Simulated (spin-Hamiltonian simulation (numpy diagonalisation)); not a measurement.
# A boron centre: resonance fields against angle

Each point is a computed resonance of a spin-1/2 centre with a boron nucleus at 9.5 GHz for one direction of the field in the zy plane. Spin S = 1/2; g = 2.0128, 2.0124 and 2.0086 along x, y and z; A⊥(¹¹B) = 114 MHz and A∥(¹¹B) = 169 MHz.

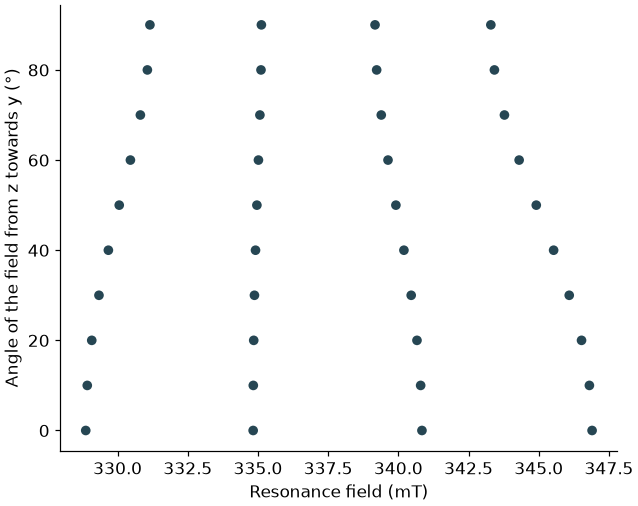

The ¹¹B nucleus, with spin 3/2, splits the resonance into four. With the field along z the lines run from 328.9 to 346.9 mT, so |A| = g μ_B ΔB/h = 169 MHz for a mean step of 6.01 mT. With the field along y the lines run from 331.2 to 343.3 mT, so |A| = g μ_B ΔB/h = 114 MHz for a mean step of 4.05 mT.
